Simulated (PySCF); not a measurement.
**One shape, several levels: CH3S (SMILES C[S])**

Aim: a comparison of 5 runs (UPBE/STO-3G, UPBE0/STO-3G, USVWN5/STO-3G, NEVPT2(3,3)/STO-3G, UCCSDT/STO-3G) of CH3S. 

The results are computed with PySCF 2.14.0.

2 further runs of the same task are left out: 2 set aside as unsound or not needed.

**1. The structure to begin with**

The species is CH3S (5 atoms), meant as a doublet with charge 0. As SMILES, `C[S]`. The C1–H3 distance was set to 2.392 Å, away from the relaxed value. At this shape a bond of the SMILES string is far longer than usual.

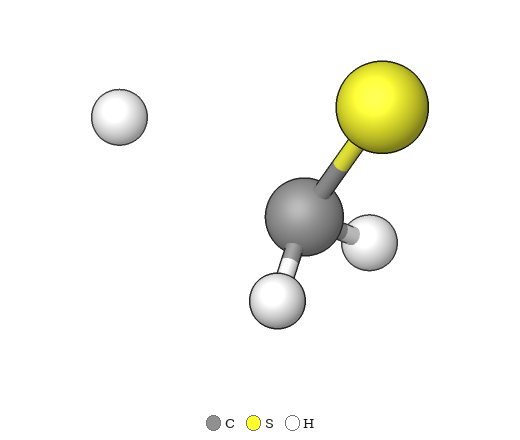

The structure, seen from a chosen angle (carbon grey, sulfur yellow, hydrogen white).

**2. A single-point energy at UPBE/STO-3G (run 1)**

File job.py:

```python
from pyscf import gto, dft

mol = gto.Mole()
mol.atom = '''
C      0.021140     0.869853    -0.917537
S      1.565750     0.514123    -1.755707
H     -0.250650    -0.671190     0.890940
H     -0.796620     0.761753    -1.626007
H      0.053380     1.887763    -0.537477
'''
mol.basis = 'sto-3g'
mol.max_memory = 1860
mol.verbose = 4
mol.charge = 0
mol.spin = 1
mol.build()

mf = dft.UKS(mol)
mf.xc = 'pbe'
mf.grids.level = 5
mf.conv_tol = 1e-10
mf.kernel()
if not mf.converged:
    mf = mf.newton().run(mf.mo_coeff, mf.mo_occ)

e_tot = mf.e_tot
print('Final energy', e_tot)
```

Launch:

```
OMP_NUM_THREADS=1 python job.py
```

What it wrote:

```text
PySCF version 2.14.0

[... 57 lines left out ...]
WARN: HOMO -0.173911799993564 >= LUMO -0.173911799993562
[... 8 lines left out ...]
WARN: beta  nocc = 12  HOMO -0.0499333670564998 >= LUMO -0.0499217387708828
[... 1 line left out ...]
WARN: HOMO -0.0499333670564998 >= LUMO -0.0499217387708828
[... 98 lines left out ...]
converged SCF energy = -432.743631217881  <S^2> = 0.86017033  2S+1 = 2.1072924
Final energy -432.74363121788133
```

It took 6.6 s on 1 thread of Arm Neoverse V2, shared host; peak memory 0.19 GiB.

**3. A single-point energy at UPBE0/STO-3G (run 2)**

File input.xyz:

```xyz
5
CH3S
C      0.021140     0.869853    -0.917537
S      1.565750     0.514123    -1.755707
H     -0.250650    -0.671190     0.890940
H     -0.796620     0.761753    -1.626007
H      0.053380     1.887763    -0.537477
```

File run.py:

```python
from pyscf import gto, dft

system = gto.M(
    atom='input.xyz',
    spin=1,
    basis='sto-3g',
    charge=0,
    max_memory=1860,
    verbose=3,
)

myscf = dft.UKS(system)
myscf.xc = 'pbe0'
myscf.conv_tol = 1e-10
myscf.grids.level = 5
myscf.kernel()
if not myscf.converged:
    myscf = myscf.newton().run(myscf.mo_coeff, myscf.mo_occ)

e_tot = myscf.e_tot
print('Final energy', e_tot)
```

Launch:

```
OMP_NUM_THREADS=1 python run.py
```

What it wrote:

```text
WARN: HOMO -0.175403629793077 >= LUMO -0.175403629793076

converged SCF energy = -432.804621615781  <S^2> = 1.1626678  2S+1 = 2.377114
Final energy -432.80462161578055
```

Wall time 3.9 s (1 thread of Arm Neoverse V2, shared host); peak memory 0.2 GiB.

Run 3 isn't shown in full; the table further down has it.

**4. A single-point energy at NEVPT2(3,3)/STO-3G (run 4)**

File input.py:

```python
import numpy
from pyscf import gto, scf, mp, mcscf, mrpt

mol = gto.M(
    atom='''
C      0.039949     1.643784    -1.733894
S      2.958839     0.971552    -3.317805
H     -0.473660    -1.268365     1.683633
H     -1.505394     1.439505    -3.072708
H      0.100874     3.567355    -1.015684
''',
    verbose=4,
    charge=0,
    basis='sto-3g',
    max_memory=1860,
    unit='bohr',
    spin=1,
)

hf = mol.ROHF()
hf.conv_tol = 1e-10
hf.kernel()
if not hf.converged:
    hf = hf.newton().run(hf.mo_coeff, hf.mo_occ)

pt = mp.MP2(scf.addons.convert_to_uhf(hf)).run()
noons, natorbs = mcscf.addons.make_natural_orbitals(pt)
print('natural occupations', numpy.round(noons[:40], 4))
cas = mcscf.CASSCF(hf, 3, 3)
cas.fix_spin_(ss=0.75)
cas.natorb = True
cas.kernel(natorbs)
e_pt2 = mrpt.NEVPT(cas).kernel()
e_tot = cas.e_tot + e_pt2
print('E = %.10f Eh' % e_tot)
```

Launch:

```
OMP_NUM_THREADS=1 python input.py
```

What it wrote:

```text
PySCF version 2.14.0

[... 71 lines left out ...]
converged SCF energy = -432.064031594159
[... 53 lines left out ...]
1-step CASSCF converged in   3 macro ( 21 JK   8 micro) steps
[... 12 lines left out ...]
CASSCF energy = -432.148371553153
[... 24 lines left out ...]
Nevpt2 Energy = -0.060574522743036
E = -432.2089460759 Eh
```

Wall time 0.72 s (1 thread of Arm Neoverse V2, shared host); peak memory 0.12 GiB.

**5. The energy at UCCSDT/STO-3G (run 5)**

File input.py:

```python
from pyscf import gto, cc

molecule = gto.Mole()
molecule.atom = '''
C    0.021140   0.869853  -0.917537
S    1.565750   0.514123  -1.755707
H   -0.250650  -0.671190   0.890940
H   -0.796620   0.761753  -1.626007
H    0.053380   1.887763  -0.537477
'''
molecule.spin = 1
molecule.basis = 'sto-3g'
molecule.verbose = 3
molecule.max_memory = 1860
molecule.build()

mf = molecule.UHF()
mf.conv_tol = 1e-10
mf.kernel()
if not mf.converged:
    mf = mf.newton().run(mf.mo_coeff, mf.mo_occ)

mycc = cc.CCSDT(mf, frozen=6)
mycc.kernel()
energy = mycc.e_tot
print('Final energy', energy)
```

Launch:

```
OMP_NUM_THREADS=1 python input.py
```

What it wrote:

```text
converged SCF energy = -432.063796713074  <S^2> = 0.75219396  2S+1 = 2.0021928
_make_eris_incore_UCCSDT

WARN: A large `blksize_v_aaa` is being used, which may cause large memory consumption
      for storing contraction intermediates. If memory is sufficient, consider using
      `pyscf.cc.uccsdt_highm.UCCSDT` instead.

WARN: A large `blksize_v_aab` is being used, which may cause large memory consumption
      for storing contraction intermediates. If memory is sufficient, consider using
      `pyscf.cc.uccsdt_highm.UCCSDT` instead.

UCCSDT converged
E(UCCSDT) = -432.2290378042356   E_corr = -0.1652410911617456
E_corr(same-spin) = -0.0106402584579935
E_corr(oppo-spin) = -0.154600832703752
Final energy -432.22903780423565
```

Wall time 1.4 s (1 thread of Arm Neoverse V2, shared host); peak memory 0.12 GiB.

**6. All runs side by side**

| run | level | integration grid | active selection | energy (Eh) | dipole moment (D) of the reference | HOMO energy (eV) | LUMO energy (eV) | wall time |
| --- | --- | --- | --- | --- | --- | --- | --- | --- |
| 1 | UPBE/STO-3G | 5 | – | -432.743631 | 0.58 | -1.38 | -1.08 | 6.6 s |
| 2 | UPBE0/STO-3G | 5 | – | -432.804622 | 0.64 | -2.87 | 0.29 | 3.9 s |
| 3 | USVWN5/STO-3G | 5 | – | -431.172520 | 0.68 | -1.29 | -1.22 | 4.5 s |
| 4 | NEVPT2(3,3)/STO-3G | – | mp2 natural orbitals | -432.208946 | 0.78 | – | – | 0.72 s |
| 5 | UCCSDT/STO-3G | – | – | -432.229038 | 0.77 | -6.72 | 3.74 | 1.4 s |

**7. Outcome**

```
                                                         quantity          value
                                              run 5: total energy  -432.22904 Eh
                      run 5: dipole moment (Hartree–Fock density)         0.77 D
run 5: HOMO energy (Hartree–Fock orbitals) (highest over α and β)       -6.72 eV
 run 5: LUMO energy (Hartree–Fock orbitals) (lowest over α and β)        3.74 eV
               run 5: correlation energy (6 core orbitals frozen)     -165.2 mEh
                         run 5: ⟨S²⟩ of the reference determinant          0.752
                                             run 5: T1 diagnostic          0.033
```

In words: Over runs 1, 2, 3 the dipole moment (its size) runs from 0.58 D (UPBE/STO-3G) to 0.68 D (USVWN5/STO-3G). Totals of different functionals can't be ranked against each other. In runs 1, 2, 3, 4, 5 the basis is minimal, so the values are rough. Spin contamination of the reference: run 2 ⟨S²⟩ = 1.16, run 1 ⟨S²⟩ = 0.86. All runs together took 17 s, the longest 6.6 s.
